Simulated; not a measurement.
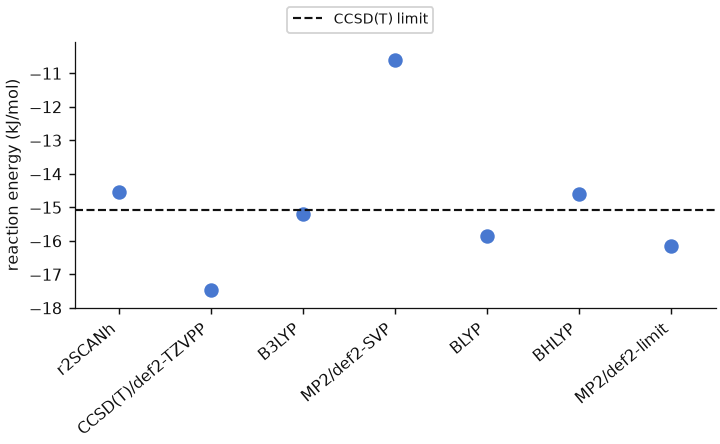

Electronic reaction energy of C₂H₈S₂Si (CS[SiH](C)S) + BHSeCl₂ (ClB(Cl)[SeH]) → CH₃BCl₂Se (C[Se]B(Cl)Cl) + CH₆S₂Si (C[SiH](S)S) (SMILES in brackets) at several levels (functionals in def2-TZVPP unless a basis is named), isolated molecules at PBE0-D4 triple-zeta geometries, minima by their frequencies, no zero-point or thermal terms. The line is frozen-core CCSD(T) at the basis limit (MP2 extrapolated from triple and quadruple zeta, plus CCSD(T) less MP2 in a smaller set). The distance of CCSD(T)/def2-TZVPP and MP2/def2-SVP to the limit includes basis error.

What range do the values span, the line included?

Answer. From −17.5 kJ/mol (CCSD(T)/def2-TZVPP) to −10.6 kJ/mol (MP2/def2-SVP).

What do zero-point energy and temperature add?

Answer. Zero-point change −0.5 kJ/mol; at 298.15 K and 1 bar the CCSD(T) limit plus thermal terms gives an enthalpy of reaction of −14.8 and a free energy of −15.7 kJ/mol (harmonic PBE0-D4 modes, ideal gas).

Note: no scalar relativity up to krypton; outer-core shells are correlated without core-valence functions, which makes the correlated values less sure; one conformer of each flexible molecule.
